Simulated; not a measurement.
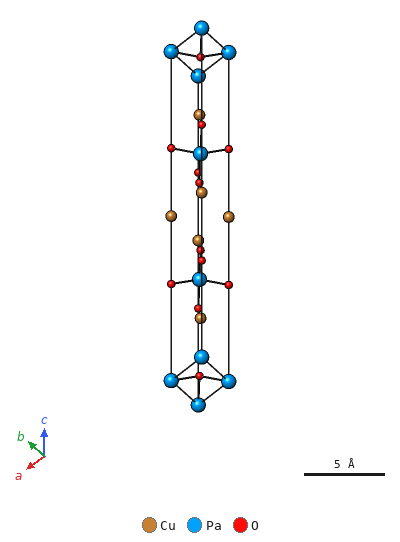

**Figure 1.** The input geometry of run A (ball-and-stick view of the cell 3 times as large as that of the calculation, set on its symmetry axes, seen at an oblique angle).

# Two runs on PaCuO$_{2}$

System: PaCuO$_{2}$ (R-3m, 4 atoms in the cell).
Method of run A: DFT PBE+U, scalar-relativistic, plane waves, PAW, Ueff = 3 eV on Pa f, spin-polarised.

The structure was built on a prototype by a generator; it need not be a known phase. Text and figures count atoms from 1; the logs count them from 0 in places.

Input file, run A:
```yaml
crystal:
  lattice:
    - [1.8139299083, 1.0472729208, 7.8875133729]
    - [-1.8139299083, 1.0472729208, 7.8875133729]
    - [0.0, -2.0945458417, 7.8875133729]
  atoms:
    - { symbol: Cu, position: [0.5, 0.5, 0.5] }
    - { symbol: Pa, position: [0.0, 0.0, 0.0], spin: 0.83 }
    - { symbol: O, position: [0.2936012842, 0.2936012842, 0.2936012842] }
    - { symbol: O, position: [0.7063987158, 0.7063987158, 0.7063987158] }
basis:
  ecutwfc: 420
  ecutrho_ratio: 4
kpoints:
  mp_grid: { grid: [6, 6, 6] }
hamiltonian:
  xc: pbe
  hubbard: { sites: [{ species: Pa, l: f, u_eff: 3.0 }] }
scf:
  occupations: { method: gaussian, width: 0.05 }
output:
  forces: true
  stress: true
  eigenvalues: true
  populations: true
  hubbard: { sites: [{ species: Pa, l: f }] }
magnetization:
  spin_polarized: true
```

Launched with:
```bash
dft run input.yaml --threads 2 --pin off --max-ram 3072MiB --backend cpu --events-out ev --progress --plain --runs-dir out
```

Hardware: 2 threads of Arm Neoverse V2, 24 GiB of memory available, shared host.

Output, shortened to warnings, some set-up lines, iterations and results (run A):
```
Basis set: ecut = 420 eV, 1725 PW (Γ), FFT grids on a1−a3, a2−a3, a3, exchange–correlation on 50×50×120 points (8 copies of the dense FFT grid, shifted against one another)
Symmetry: 12 space group operations
k-points: 32 of 216
Initial density: superposition of atomic densities (chi_scale 0.1, normalization cell, long waves kept (reshape's long-wave potential 0.60 eV rms))
[...]
SCF iter   1: F=—  HF=-21410.006877 eV  |F-HF|=—  |Δ(HF+E_count)|=         —  Δρ=4.03e-2 (↑4.03e-2 ↓3.20e-2)  dr2=1.30e1  dr2_m=1.00e-1  M=0.000 μB ∫|m|=0.182 μB  β_m=0.30  …
SCF iter   2: F=—  HF=-21408.340288 eV  |F-HF|=—  |Δ(HF+E_count)|=    1.67e0  Δρ=1.73e-2 (↑1.71e-2 ↓1.73e-2)  dr2=3.38e0  dr2_m=1.71e-2  M=0.263 μB ∫|m|=0.418 μB  β_m=0.30  …
SCF iter   3: F=—  HF=-21408.154298 eV  |F-HF|=—  |Δ(HF+E_count)|=   1.86e-1  Δρ=3.22e-2 (↑3.22e-2 ↓1.08e-2)  dr2=1.82e0  dr2_m=2.32e-1  M=0.944 μB ∫|m|=1.041 μB  β_m=1.00  …
SCF iter   4: F=—  HF=-21408.095387 eV  |F-HF|=—  |Δ(HF+E_count)|=   5.89e-2  Δρ=2.18e-2 (↑2.18e-2 ↓1.18e-2)  dr2=2.43e0  dr2_m=1.39e-1  M=0.278 μB ∫|m|=0.518 μB  β_m=0.30  …
SCF iter   5: F=—  HF=-21408.109388 eV  |F-HF|=—  |Δ(HF+E_count)|=   1.40e-2  Δρ=1.79e-2 (↑1.79e-2 ↓1.08e-2)  dr2=1.20e0  dr2_m=2.94e-2  M=0.944 μB ∫|m|=1.050 μB  β_m=1.00  …
[... 18 lines ...]
SCF iter  24: F=—  HF=-21408.719776 eV  |F-HF|=—  |Δ(HF+E_count)|=   7.95e-7  Δρ=6.81e-6 (↑6.81e-6 ↓3.80e-6)  dr2=1.83e-7  dr2_m=6.48e-9  M=0.944 μB ∫|m|=1.074 μB  β_m=0.99  …
SCF iter  25: F=-21408.719776 eV  HF=-21408.719776 eV  |F-HF|=6.86e-9  |Δ(HF+E_count)|=   1.12e-7  Δρ=2.24e-6 (↑2.02e-6 ↓2.24e-6)  dr2=2.35e-8  dr2_m=1.60e-10  M=0.944 μB …
SCF iter   1: F=—  HF=-21408.719776 eV  |F-HF|=—  |Δ(HF+E_count)|=         —  Δρ=1.87e-6 (↑1.86e-6 ↓1.87e-6)  dr2=1.84e-8  dr2_m=2.34e-10  M=0.944 μB ∫|m|=1.074 μB  β_m=0.30  …
SCF iter   2: F=-21408.719776 eV  HF=-21408.719776 eV  |F-HF|=1.26e-9  |Δ(HF+E_count)|=   6.97e-8  Δρ=1.53e-6 (↑1.53e-6 ↓1.53e-6)  dr2=1.29e-8  dr2_m=8.64e-11  M=0.944 μB …
SCF 2 converged in 2 iterations: F = -21408.719776 eV  dr2 = 1.29e-8
SCF converged after 27 iterations (25 of them on 27 bands)
Magnetization: 0.9444 μB (22.4722 up, 21.5278 down)
Absolute magnetization: 1.0573 μB (∫|ρ↑−ρ↓|, with the PAW one-centre terms)
Spin contamination: 0.0150 ħ² per cell (⟨S²⟩ above its minimum at these occupations)
Per-site moments (μB) at R_I (Å): [(-0.0035936326792484776, 1.4964921743369366), (0.7508054414006109, 0.9470469427970928), (-0.02167717337572228, 0.9470469427970928), (-0.021677173375722066, 0.9470469427970929)]
Free energy (F): -21408.719776 eV
Harris-Foulkes:  -21408.719776 eV  (|F-HF|=1.26e-9)
Internal energy: -21408.717757 eV  (E = F + TS)
E sigma→0 (E₀):  -21408.718767 eV
Entropy (-TS):   -0.002018 eV (-0.505 meV/atom)
Fermi energy:    7.181893 eV
--- Per-component energies (eV) ---
  E_band       = -635.309371
  E_kinetic    = 898.004018
  E_local      = -7373.991087  (includes V_loc(G=0)·N_el)
  E_nonlocal   = 698.649211
  E_hartree    = 3137.855012
  E_xc         = -466.451674
  E_vxc        = -473.869888  (∫ρ·V_xc dr)
  E_hubbard    = 1.187689  (on-site DFT+U / exact-exchange correction)
  E_vhub       = -0.240714  (the Hubbard potential's part of the band-sum identity)
  E_paw        = -14459.007491  (= ΣΔE_a)
  E_vpaw       = -659.576318  (= ΣTr[D̂ρ^β])
  E_aug_tail   = 0.005131  (compensation charges beyond the density's cutoff)
  E_ewald      = -3844.968566
  E_smearing   = -0.002018  (= −TS)
  E_closure    = -0.000000  (closes the sum)
  Σ components = -21408.719776   (vs F -21408.719776, Δ=0.00e0)
--- Forces (eV/Å), atoms counted from 1 ---
  atom   1  Cu    -0.00000000     0.00000000     0.00000000
  atom   2  Pa     0.00000000     0.00000000     0.00000000
  atom   3  O     -0.00000000    -0.00000000     0.00555887
  atom   4  O      0.00000000     0.00000000    -0.00555887
  max |Σ_I F_I| component: 4.63e-18 eV/Å
--- Stress (GPa, compression-positive) ---
       -0.176413       0.000000       0.000000
        0.000000      -0.176413      -0.000000
        0.000000      -0.000000       0.083596
  P = ⅓ Tr σ = -0.0897 GPa (-0.897 kbar)
Occupation matrices written to [file]
--- Löwdin populations: 4 sites ---
  site symbol       q [e]    m [muB]
     0     Cu     18.9205    -0.0089
     1     Pa     12.0137     0.9996
     2      O      6.4698    -0.0259
     3      O      6.4698    -0.0259
  spilling = 0.002869 (of n_electrons = 44.000000)
--- Occupation matrices: 1 shell (run DFT+U table (all-electron-ortho-atomic); ε = 1.72e-3) ---
  Pa1 f_5F: site group D3d (-3m)
  Pa1 f_5F up     Tr n = 1.3578  λ = 0.034 0.034 0.054 0.076 0.076 0.142 0.941  [2× xz2 0.48 Eu(1.00) | x(x2-3y2) 1.00 A1u(1.00) | 2× z(x2-y2) 0.48 Eu(1.00) | y(3x2-y2) 0.68 A2u(1.00) | z3 0.68 A2u(1.00)]
[...]
```

The input of run B differs as follows (lines with − go, lines with + come):
```diff
-    - { symbol: Pa, position: [0.0, 0.0, 0.0], spin: 0.83 }
+    - { symbol: Pa, position: [0.0, 0.0, 0.0] }
-  mp_grid: { grid: [6, 6, 6] }
+  mp_grid: { grid: [10, 10, 10] }
-magnetization:
-  spin_polarized: true
```

Predict how the results change.

With the same functional and potentials, run B lies 193.0 meV per atom higher (other lines of the input change too). The pressure goes from −0.09 to −3.78 GPa. The largest force goes from 0.006 to 0.992 eV/Å. The number of SCF iterations is the same. The irreducible k-points go from 32 to 116. On the same kind of shared host run B took about 1.7 times as long.

Output, shortened to warnings, some set-up lines, iterations and results (run B):
```
Basis set: ecut = 420 eV, 1725 PW (Γ), FFT grids on a1−a3, a2−a3, a3, exchange–correlation on 50×50×120 points (8 copies of the dense FFT grid, shifted against one another)
Symmetry: 12 space group operations
k-points: 116 of 1000
Initial density: superposition of atomic densities (chi_scale 0.1, normalization cell, long waves of neutral atoms under a Hubbard term (reshape's long-wave potential 0.60 eV rms, cloud 2.66 Å wide))
[...]
SCF iter   1: F=—  HF=-21408.878816 eV  |F-HF|=—  |Δ(HF+E_count)|=         —  Δρ=6.32e-2  dr2=8.79e0  ethr=3.10e-3  ⟨swp⟩=5.4  Hψ=11236  notcnv=0
SCF iter   2: F=—  HF=-21409.646806 eV  |F-HF|=—  |Δ(HF+E_count)|=   7.68e-1  Δρ=4.57e-1  dr2=3.02e2  ethr=3.10e-3  ⟨swp⟩=3.1  Hψ=7569  notcnv=0  defer=24  recentre
SCF iter   3: F=—  HF=-21408.791109 eV  |F-HF|=—  |Δ(HF+E_count)|=   8.56e-1  Δρ=5.89e-2  dr2=7.94e0  ethr=3.10e-3  ⟨swp⟩=2.1  Hψ=7203  notcnv=0
SCF iter   4: F=—  HF=-21408.463933 eV  |F-HF|=—  |Δ(HF+E_count)|=   3.27e-1  Δρ=4.88e-2  dr2=5.51e0  ethr=3.10e-3  ⟨swp⟩=1.3  Hψ=4119  notcnv=0
SCF iter   5: F=—  HF=-21407.988708 eV  |F-HF|=—  |Δ(HF+E_count)|=   4.75e-1  Δρ=2.28e-2  dr2=6.19e-1  ethr=3.10e-3  ⟨swp⟩=2.0  Hψ=5302  notcnv=0
[... 18 lines ...]
SCF iter   1: F=—  HF=-21407.947743 eV  |F-HF|=—  |Δ(HF+E_count)|=         —  Δρ=1.48e-5  dr2=5.57e-8  ethr=2.36e-7  ⟨swp⟩=3.6  Hψ=23790  notcnv=0
SCF iter   2: F=—  HF=-21407.947744 eV  |F-HF|=—  |Δ(HF+E_count)|=   7.76e-7  Δρ=1.19e-5  dr2=4.49e-8  ethr=1.27e-10  ⟨swp⟩=7.6  Hψ=16395  notcnv=0
SCF iter   3: F=—  HF=-21407.947744 eV  |F-HF|=—  |Δ(HF+E_count)|=   2.51e-8  Δρ=1.58e-5  dr2=1.26e-7  ethr=1.02e-10  ⟨swp⟩=2.0  Hψ=6237  notcnv=0  recentre
SCF iter   4: F=-21407.947744 eV  HF=-21407.947744 eV  |F-HF|=8.55e-10  |Δ(HF+E_count)|=   1.15e-8  Δρ=4.93e-6  dr2=7.90e-9  ethr=1.02e-10  ⟨swp⟩=2.0  Hψ=12118  notcnv=0
SCF 2 converged in 4 iterations: F = -21407.947744 eV  dr2 = 7.90e-9
SCF converged after 27 iterations (23 of them on 27 bands)
Free energy (F): -21407.947744 eV
Harris-Foulkes:  -21407.947744 eV  (|F-HF|=8.55e-10)
Internal energy: -21407.938894 eV  (E = F + TS)
E sigma→0 (E₀):  -21407.943319 eV
Entropy (-TS):   -0.008851 eV (-2.213 meV/atom)
Fermi energy:    8.223620 eV
--- Per-component energies (eV) ---
  E_band       = -641.271239
  E_kinetic    = 895.352044
  E_local      = -7357.478501  (includes V_loc(G=0)·N_el)
  E_nonlocal   = 689.634683
  E_hartree    = 3127.536099
  E_xc         = -467.315949
  E_vxc        = -474.912602  (∫ρ·V_xc dr)
  E_hubbard    = 2.000542  (on-site DFT+U / exact-exchange correction)
  E_vhub       = 1.566878  (the Hubbard potential's part of the band-sum identity)
  E_paw        = -14452.704368  (= ΣΔE_a)
  E_vpaw       = -650.512614  (= ΣTr[D̂ρ^β])
  E_aug_tail   = 0.005122  (compensation charges beyond the density's cutoff)
  E_ewald      = -3844.968566
  E_smearing   = -0.008851  (= −TS)
  E_closure    = 0.000000  (closes the sum)
  Σ components = -21407.947744   (vs F -21407.947744, Δ=0.00e0)
--- Forces (eV/Å), atoms counted from 1 ---
  atom   1  Cu     0.00000000     0.00000000     0.00000000
  atom   2  Pa     0.00000000     0.00000000     0.00000000
  atom   3  O      0.00000000    -0.00000000     0.99196574
  atom   4  O      0.00000000     0.00000000    -0.99196574
  max |Σ_I F_I| component: 1.11e-16 eV/Å
--- Stress (GPa, compression-positive) ---
       -3.244537       0.000000       0.000000
        0.000000      -3.244537       0.000000
        0.000000       0.000000      -4.852106
  P = ⅓ Tr σ = -3.7804 GPa (-37.804 kbar)
Occupation matrices written to [file]
--- Löwdin populations: 4 sites ---
  site symbol       q [e]
     0     Cu     19.0300
     1     Pa     12.0066
     2      O      6.4127
     3      O      6.4127
  spilling = 0.003134 (of n_electrons = 44.000000)
--- Occupation matrices: 1 shell (run DFT+U table (all-electron-ortho-atomic); ε = 1.98e-3) ---
  Pa1 f_5F: site group D3d (-3m)
  Pa1 f_5F -      Tr n = 0.8114  λ = 0.023 0.045 0.045 0.063 0.180 0.228 0.228  [z3 0.76 A2u(1.00) | 2× xz2 0.50 Eu(1.00) | x(x2-3y2) 1.00 A1u(1.00) | y(3x2-y2) 0.76 A2u(1.00) | 2× z(x2-y2) 0.50 Eu(1.00)]
  Tr n, λ and their labels are of the run-group-symmetrised matrices; stabiliser: 24 of 24 elements of G0×{1,Θ} (closed), max defect 2.8e-16 at τ = 4.2e-4
```

The two runs side by side:

```tsv
quantity	run A	run B
outcome	converged	converged
free energy per atom (eV)	−5352.1799	−5351.9869
energy per atom, smearing taken to zero (eV)	−5352.1797	−5351.9858
gap on the mesh (eV)	0.00	0.00
net moment of the cell (μB)	0.94	–
absolute moment of the cell (μB)	1.06	–
pressure (GPa)	−0.09	−3.78
largest force (eV/Å)	0.006	0.992
SCF iterations	27	27
irreducible k-points	32	116
plane waves at Γ	1725	1725
wall time (shared host)	16 s	28 s
```

For both runs: Spin–orbit coupling is left out, which matters for Pa. For run B: The run has no spin polarisation, so a magnetic state may lie lower.
